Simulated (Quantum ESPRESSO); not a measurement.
# Bands of Hf₂CO₂ MXene, 1 layer along high-symmetry lines

Hf₂CO₂ MXene, 1 layer; a = 3.272 Å in the plane. The bands below were calculated in Quantum ESPRESSO with the PBE functional. Dots are the computed points. Zero is the top of the valence band.

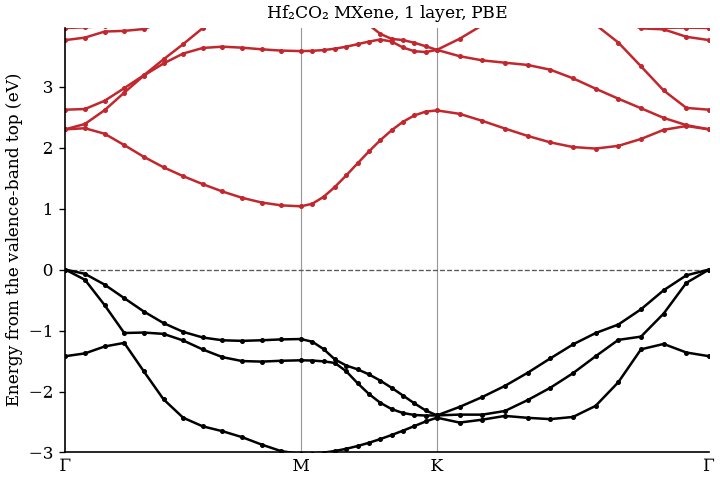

**Where on the path is the highest filled state?** At Γ.

**Where is the bottom of the conduction band?** At M.

**Is the gap on this path direct, and how large is it?** Indirect, 1.04 eV; the smallest vertical gap is 2.18 eV.

Gaps from PBE tend to fall short of measured ones, often by a third or more. Spin–orbit coupling is left out.

Measured cost of this study's runs, whether or not they are used above (Quantum ESPRESSO's pw.x, PBE, Hf2CO2, 5 atoms, cutoff 40 Ry), all on 4 MPI ranks of Arm Neoverse V1, shared host:

| run | k-mesh | wall time |
| --- | --- | --- |
| SCF | 12×12×1 | 22 s |
| bands at fixed density | – | 17 s |

Each time is that of one step. Some steps read the files of earlier runs, which need not all be listed here.

[This study's Quantum ESPRESSO runs used version 7.5.]
